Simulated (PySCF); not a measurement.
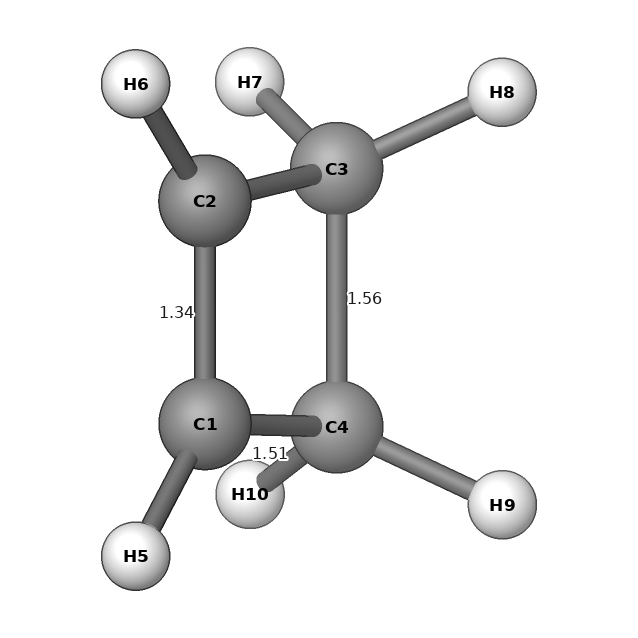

Bond lengths are marked in Å; every bond is drawn as one stick. The computed structure is the end point of a PBE0-D3(BJ)/def2-SVP optimisation. No frequency run is at hand to confirm it as a minimum.

Question: Assign a bond order to each marked bond.

Answer: C1–C2 double; C1–C4 single; C3–C4 single.

Question: Write the SMILES.

Answer: C1=CCC1

The PBE0-D3(BJ)/def2-SVP geometry optimisation behind this (10 atoms in its input) took 5.1 s (wall time) on one thread (processor not recorded).
